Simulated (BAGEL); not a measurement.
# HF/def2-TZVP (density fitting with qzvpp-jkfit) run of GaH5S (Ga(H2S)H3)

What is the vertical singlet–triplet gap of GaH5S (Ga(H2S)H3) at HF/def2-TZVP (density fitting with qzvpp-jkfit)? 

Program for the calculation: BAGEL 1.2.2.

6 further runs of the same task are left out: 5 that didn't finish, 1 set aside as unsound or not needed.

## 1. Starting point

The species is GaH5S (7 atoms), meant as a singlet with charge 0. As SMILES, `[H][Ga]([H])([H])<-[SH2]`. Geometry: a GFN2-xTB relaxation, a rough one for these elements and not checked as a minimum.

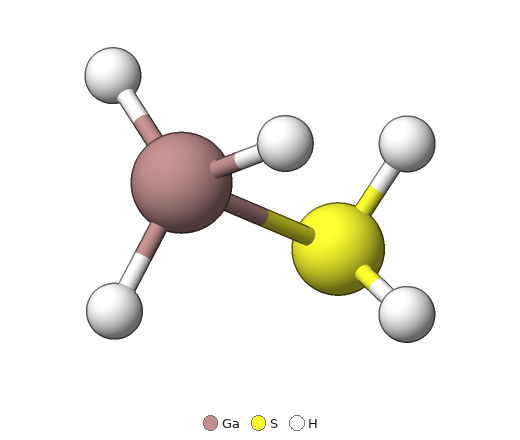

The structure, seen from a chosen angle (gallium pink, sulfur yellow, hydrogen white).

## 2. A single-point energy at HF/def2-TZVP (density fitting with qzvpp-jkfit)

input.json

```json
{ "bagel": [

{
  "title": "molecule",
  "basis": "def2-tzvp.json",
  "df_basis": "qzvpp-jkfit",
  "angstrom": true,
  "geometry": [
    { "atom": "Ga", "xyz": [       0.135150,      -0.228190,      -1.006970 ] },
    { "atom": "S", "xyz": [       0.147170,      -0.250200,       1.512210 ] },
    { "atom": "H", "xyz": [       0.511150,       1.032540,       1.566350 ] },
    { "atom": "H", "xyz": [      -1.151550,       0.052790,       1.561520 ] },
    { "atom": "H", "xyz": [       1.654590,      -0.188910,      -1.262680 ] },
    { "atom": "H", "xyz": [      -0.645400,       1.112110,      -1.113390 ] },
    { "atom": "H", "xyz": [      -0.651100,      -1.530120,      -1.257050 ] }
  ]
},

{ "title": "hf" },

{ "title": "print", "file": "orbitals.molden", "orbitals": true }

]}
```

The basis set def2-TZVP is read from a file made from the Basis Set Exchange's data (not shown).

Launch:

```
$ BAGEL_NUM_THREADS=1 BAGEL input.json > input.out
```

The log of the run:

```text
* using 1 threads per process

  ===============================================================
  ===============================================================

  *** Geometry ***

  { "atom" : "Ga", "xyz" : [      0.255396,     -0.431217,     -1.902898 ] },
  { "atom" : "S", "xyz" : [      0.278111,     -0.472809,      2.857663 ] },
  { "atom" : "H", "xyz" : [      0.965934,      1.951218,      2.959973 ] },
  { "atom" : "H", "xyz" : [     -2.176114,      0.099759,      2.950845 ] },
  { "atom" : "H", "xyz" : [      3.126722,     -0.356988,     -2.386119 ] },
  { "atom" : "H", "xyz" : [     -1.219629,      2.101583,     -2.104002 ] },
  { "atom" : "H", "xyz" : [     -1.230401,     -2.891508,     -2.375480 ] },

  Number of auxiliary basis functions:      484

  Since a DF basis is specified, we compute 2- and 3-index integrals:
    o Being stored without compression. Storage requirement is 0.051 GB

  Number of basis functions:      115
  Number of electrons      :       52

    * METHOD: MOLECULE                             0.27

  *** RHF ***

  === Nuclear Repulsion ===
   170.0242836985

      * DIIS with orbital gradients will be used.

  === RHF iteration (def2-tzvp.json) ===
      0      -2323.62744923          0.00761873           0.11
      1      -2323.66856426          0.00256828           0.11
      2      -2323.67286001          0.00144610           0.11
      3      -2323.67414190          0.00031907           0.11
      4      -2323.67422018          0.00008804           0.11
      5      -2323.67422865          0.00001443           0.11
      6      -2323.67422892          0.00000330           0.11
      7      -2323.67422894          0.00000111           0.11
      8      -2323.67422894          0.00000029           0.11
      9      -2323.67422894          0.00000008           0.11
     10      -2323.67422894          0.00000003           0.11
     11      -2323.67422894          0.00000001           0.11
     12      -2323.67422894          0.00000000           0.11
    * SCF iteration converged.

    * Permanent dipole moment:
           (    0.206995,    -0.352804,    -1.310554) a.u.

    * METHOD: HF                                   1.74

    * METHOD: PRINT                                0.02

  ===============================================================
```

Run time: 2.2 s. Hardware: 1 thread of Arm Neoverse V2, shared host; peak memory 0.16 GiB.

## 3. The triplet, same level

calc.json

```json
{ "bagel" : [

{
  "title" : "molecule",
  "basis" : "def2-tzvp.json",
  "df_basis" : "qzvpp-jkfit",
  "angstrom" : "true",
  "geometry" : [
    { "atom" : "Ga", "xyz" : [    0.135150,   -0.228190,   -1.006970 ] },
    { "atom" : "S", "xyz" : [    0.147170,   -0.250200,    1.512210 ] },
    { "atom" : "H", "xyz" : [    0.511150,    1.032540,    1.566350 ] },
    { "atom" : "H", "xyz" : [   -1.151550,    0.052790,    1.561520 ] },
    { "atom" : "H", "xyz" : [    1.654590,   -0.188910,   -1.262680 ] },
    { "atom" : "H", "xyz" : [   -0.645400,    1.112110,   -1.113390 ] },
    { "atom" : "H", "xyz" : [   -0.651100,   -1.530120,   -1.257050 ] }
  ]
},
{ "title" : "uhf", "nopen" : 2 },
{ "title" : "print", "file" : "orbitals.molden", "orbitals" : "true" }

]}
```

The basis set def2-TZVP is read from a file made from the Basis Set Exchange's data (not shown).

Launch:

```
$ BAGEL_NUM_THREADS=1 BAGEL calc.json > calc.out
```

The log of the run:

```text
* using 1 threads per process

  ===============================================================
  ===============================================================

  *** Geometry ***

  { "atom" : "Ga", "xyz" : [      0.255396,     -0.431217,     -1.902898 ] },
  { "atom" : "S", "xyz" : [      0.278111,     -0.472809,      2.857663 ] },
  { "atom" : "H", "xyz" : [      0.965934,      1.951218,      2.959973 ] },
  { "atom" : "H", "xyz" : [     -2.176114,      0.099759,      2.950845 ] },
  { "atom" : "H", "xyz" : [      3.126722,     -0.356988,     -2.386119 ] },
  { "atom" : "H", "xyz" : [     -1.219629,      2.101583,     -2.104002 ] },
  { "atom" : "H", "xyz" : [     -1.230401,     -2.891508,     -2.375480 ] },

  Number of auxiliary basis functions:      484

  Since a DF basis is specified, we compute 2- and 3-index integrals:
    o Being stored without compression. Storage requirement is 0.051 GB

  Number of basis functions:      115
  Number of electrons      :       52

    * METHOD: MOLECULE                             0.27

  *** Open-shell HF ***

  === Nuclear Repulsion ===
   170.0242836985

      * DIIS with orbital gradients will be used.

  === UHF iteration (def2-tzvp.json) ===
      0      -2323.33642467          0.01547216           0.23
      1      -2323.39887895          0.00754874           0.24
      2      -2323.41429492          0.00454860           0.23
      3      -2323.42070556          0.00234761           0.23
      4      -2323.42685629          0.00128728           0.23
      5      -2323.42953652          0.00084544           0.23
      6      -2323.43213055          0.00040678           0.23
      7      -2323.43300142          0.00018061           0.23
      8      -2323.43320085          0.00006392           0.23
      9      -2323.43322602          0.00003564           0.23
     10      -2323.43323058          0.00002491           0.23
     11      -2323.43323504          0.00001498           0.23
     12      -2323.43323728          0.00001041           0.23
     13      -2323.43323804          0.00000585           0.23
     14      -2323.43323825          0.00000395           0.23
     15      -2323.43323835          0.00000191           0.23
     16      -2323.43323838          0.00000066           0.23
     17      -2323.43323838          0.00000037           0.24
     18      -2323.43323838          0.00000026           0.23
     19      -2323.43323838          0.00000019           0.23
     20      -2323.43323838          0.00000010           0.23
     21      -2323.43323838          0.00000007           0.24
     22      -2323.43323838          0.00000005           0.23
     23      -2323.43323838          0.00000003           0.23
     24      -2323.43323838          0.00000002           0.23
     25      -2323.43323838          0.00000001           0.23
     26      -2323.43323838          0.00000001           0.23
    * SCF iteration converged.

    * S^2 (UHF) is 2.0081

    * Permanent dipole moment:
           (    0.599433,    -1.028547,    -1.833929) a.u.

    * METHOD: UHF                                  6.59

    * METHOD: PRINT                                0.02

  ===============================================================
```

Run time: 7.2 s. Hardware: 1 thread of Arm Neoverse V2, shared host; peak memory 0.16 GiB.

## 4. Results

At HF/def2-TZVP (density fitting with qzvpp-jkfit):

| quantity | value |
| --- | --- |
| singlet: total energy | -2323.67423 Eh |
| singlet: dipole moment | 3.49 D |
| singlet: HOMO energy | -10.89 eV |
| singlet: LUMO energy | 2.60 eV |
| singlet: HOMO–LUMO gap | 13.50 eV |
| triplet: total energy | -2323.43324 Eh |
| triplet: dipole moment | 5.56 D |
| triplet: ⟨S²⟩ | 2.008 |
| vertical energy of the triplet above the singlet | 6.558 eV |

At this shape the triplet lies 6.56 eV (633 kJ/mol) above the singlet.
